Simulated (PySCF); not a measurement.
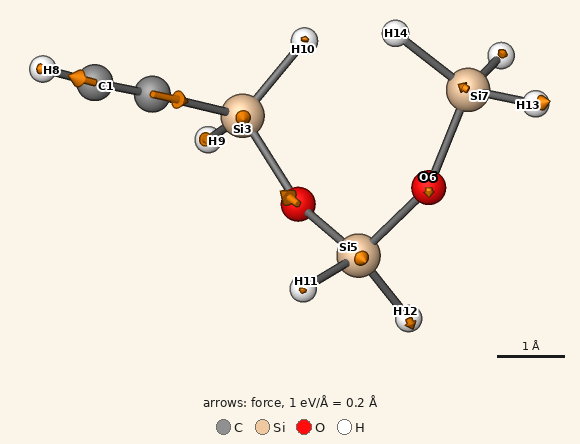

Starting geometry of C$_{2}$H$_{8}$O$_{2}$Si$_{3}$ with the computed forces as orange arrows. A ball-and-stick model, seen at a tilt.

The start comes from GFN2-xTB. Its atoms were then displaced at random by about 0.01 Å.

Computed with PBE0-D3(BJ)/def2-SVP geometry optimisation, gas phase in PySCF 2.14.0, density-fitted response routines. 

Q: Is this structure relaxed? If not, where do the atoms go?

A: It isn't relaxed: the largest force vector, on a C atom, is 3.85 eV/Å. The final displacements have little in common with the starting forces (cosine between the two patterns −0.11). Over 25 geometry steps the energy falls by 44.1 kJ/mol. The atom that moves furthest after the best rigid fit is an H atom (2.60 Å). Largest moves by element: H 2.60 Å, C 1.41 Å, Si 0.70 Å, O 0.53 Å. Near-neighbour distances that change, for instance: O–Si 1.588 → 1.658 Å, H–Si 1.422 → 1.491 Å, H–Si 1.443 → 1.485 Å, O–Si 1.617 → 1.657 Å. Among the angles between lasting bonds that change: Si–O–Si 151.7° → 142.3°, H–Si–H 118.4° → 111.6°, O–Si–H 103.9° → 109.8°. Among other motions, groups turn about O–Si by about 65°, O–Si by about 60°.

Run time: the PBE0-D3(BJ)/def2-SVP geometry optimisation behind this (15 atoms in its input) needed 7.7 min of wall time on one thread of Arm Neoverse N1, with a peak memory of 0.61 GiB. The host was shared, so the time is rough.
